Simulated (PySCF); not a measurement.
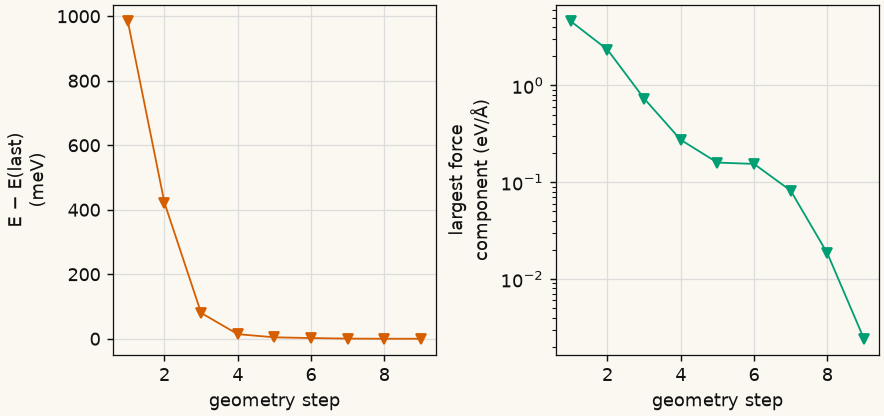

History of a geometry optimisation. Ag2H2 molecule; RKS-based PBE0, Ag def2-TZVP with ECP28, H def2-TZVP; non-relativistic Hamiltonian with scalar-relativistic core potentials; density fitting in PySCF. The start has point group D2h, which is kept. A held symmetry can leave a saddle point.

The optimisation met its thresholds at geometry 9, counting the start as the first. The energy fell by about 980 meV from the first step to the last. The largest force component goes from about 4.6 eV/Å at the start to 2.4 × 10⁻³ eV/Å at the end.

The PySCF run behind this (4 atoms in its input) took 15 s of wall time on 2 threads of Arm Neoverse V2. The host was shared with other jobs, which can slow a run.
